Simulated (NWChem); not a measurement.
## Single-point calculation, with input and output: AlN$_{2}$HBrOF

AlN$_{2}$HBrOF, computed with HF/STO-3G, RHF (NWChem 7.3.0).

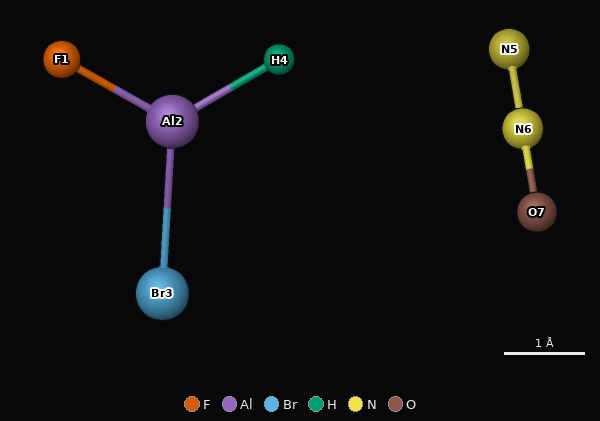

Figure 1. The input geometry (ball-and-stick view, seen on its broad side; atoms are numbered from 1 in the order of the input). Sticks mark near contacts. Bond lengths as drawn: Al–Br 2.24 Å, Al–F 1.64 Å, Al–H 1.56 Å, N–N 1.12 Å and N–O 1.17 Å.

Input
```
start geom
title "AlBrFHN2O"
memory 2200 mb
charge 0

geometry units au noautosym nocenter noautoz
   F   1.44616961 -1.49292143  2.42863822
   Al  0.22389475  0.17249420  0.11618036
   Br -2.98656096 -1.52618061 -2.04644111
   H   1.31653440  2.84664564 -0.49835857
   N   0.43715034  8.01196634 -2.95332068
   N   0.02934745  7.02930875 -4.77906068
   O  -0.39873221  5.99740490 -6.69664137
end

basis spherical bse
   * library STO-3G
end

scf
   thresh 1e-08
   maxiter 80
   print low
end

task scf energy
```

Machine: 1 thread of Intel Xeon (Sapphire Rapids), 16 GiB of memory available, shared host.

Launch command:
```bash
nwchem geom.nw > geom.out
```

The program's output
```
Northwest Computational Chemistry Package (NWChem) 7.3.0
             --------------------------------------------------------

           Job information
           ---------------

    nwchem branch   = 7.3.0
    use scalapack   = T
    input           = geom.nw
    prefix          = geom.
    data base       = ./geom.db
    status          = startup
    nproc           =        1

           Memory information
           ------------------

    heap     =     72089594 doubles =      550.0 Mbytes
    stack    =     72089599 doubles =      550.0 Mbytes
    global   =    144179200 doubles =     1100.0 Mbytes (distinct from heap & stack)
    total    =    288358393 doubles =     2200.0 Mbytes
    verify   = yes
    hardfail = no

           Directory information
           ---------------------

  0 permanent = .
  0 scratch   = .

                                NWChem Input Module
                                -------------------

                                     AlBrFHN2O
                                     ---------

                             Geometry "geometry" -> ""
                             -------------------------

 Output coordinates in a.u. (scale by  1.000000000 to convert to a.u.)

  No.       Tag          Charge          X              Y              Z
 ---- ---------------- ---------- -------------- -------------- --------------
    1 F                    9.0000     1.44616961    -1.49292143     2.42863822
    2 Al                  13.0000     0.22389475     0.17249420     0.11618036
    3 Br                  35.0000    -2.98656096    -1.52618061    -2.04644111
    4 H                    1.0000     1.31653440     2.84664564    -0.49835857
    5 N                    7.0000     0.43715034     8.01196634    -2.95332068
    6 N                    7.0000     0.02934745     7.02930875    -4.77906068
    7 O                    8.0000    -0.39873221     5.99740490    -6.69664137

      Atomic Mass
      -----------

      F                 18.998400
      Al                26.981540
      Br                79.916500
      H                  1.007825
      N                 14.003070
      O                 15.994910

 Effective nuclear repulsion energy (a.u.)     402.7165834919

            Nuclear Dipole moment (a.u.)
            ----------------------------
        X                 Y               Z
 ---------------- ---------------- ----------------
   -87.2113141100    91.5046208500  -156.4555092400

            XYZ format geometry
            -------------------
     7
 geometry
 F                     0.76528006    -0.79002006     1.28518009
 Al                    0.11848001     0.09128001     0.06148000
 Br                   -1.58042011    -0.80762006    -1.08293008
 H                     0.69668005     1.50638011    -0.26372002
 N                     0.23133001     4.23975031    -1.56283011
 N                     0.01553000     3.71975027    -2.52897018
 O                    -0.21100001     3.17369023    -3.54371026

 ==============================================================================
                                internuclear distances
 ------------------------------------------------------------------------------
       center one      |      center two      | atomic units |       a.u.
 ------------------------------------------------------------------------------
    2 Al               |   1 F                |     3.10081  |     3.10081
    3 Br               |   2 Al               |     4.22723  |     4.22723
    4 H                |   2 Al               |     2.95341  |     2.95341
    6 N                |   5 N                |     2.11311  |     2.11311
    7 O                |   6 N                |     2.21928  |     2.21928
 ------------------------------------------------------------------------------
                         number of included internuclear distances:          5
 ==============================================================================

 ==============================================================================
                                 internuclear angles
 ------------------------------------------------------------------------------
        center 1       |       center 2       |       center 3       |  degrees
 ------------------------------------------------------------------------------
    1 F                |   2 Al               |   3 Br               |   117.71
    1 F                |   2 Al               |   4 H                |   119.71
    3 Br               |   2 Al               |   4 H                |   122.57
    5 N                |   6 N                |   7 O                |   179.99
 ------------------------------------------------------------------------------
                            number of included internuclear angles:          4
 ==============================================================================

 Summary of "ao basis" -> "" (spherical)
 ------------------------------------------------------------------------------
       Tag                 Description            Shells   Functions and Types
 ---------------- ------------------------------  ------  ---------------------
 *                           STO-3G                   on all atoms

                      Basis "ao basis" -> "ao basis" (spherical)
                      -----
  [basis functions not shown]

 Summary of "ao basis" -> "ao basis" (spherical)
 ------------------------------------------------------------------------------
       Tag                 Description            Shells   Functions and Types
 ---------------- ------------------------------  ------  ---------------------
 F                           STO-3G                  3        5   2s1p
 Al                          STO-3G                  5        9   3s2p
 Br                          STO-3G                  8       18   4s3p1d
 H                           STO-3G                  1        1   1s
 N                           STO-3G                  3        5   2s1p
 O                           STO-3G                  3        5   2s1p

                                 NWChem SCF Module
                                 -----------------

                                     AlBrFHN2O

  ao basis        = "ao basis"
  functions       =    48
  atoms           =     7
  closed shells   =    40
  open shells     =     0
  charge          =   0.00
  wavefunction    = RHF
  input vectors   = atomic
  output vectors  = ./geom.movecs
  use symmetry    = F
  symmetry adapt  = F

 Forming initial guess at       0.0s

 Starting SCF solution at       0.2s

       Final RHF  results
       ------------------

         Total SCF energy =  -3063.598525749801
      One-electron energy =  -5089.652303999546
      Two-electron energy =   1623.337194757894
 Nuclear repulsion energy =    402.716583491851

        Time for solution =      4.1s

 Task  times  cpu:        4.3s     wall:        4.3s
 Total times  cpu:        4.4s     wall:        4.4s
```

Summary

```tsv
quantity	value
outcome	converged
total energy	−3063.598526 hartree
basis functions	48
wall time	5.1 s
peak memory	0.099 GiB
```
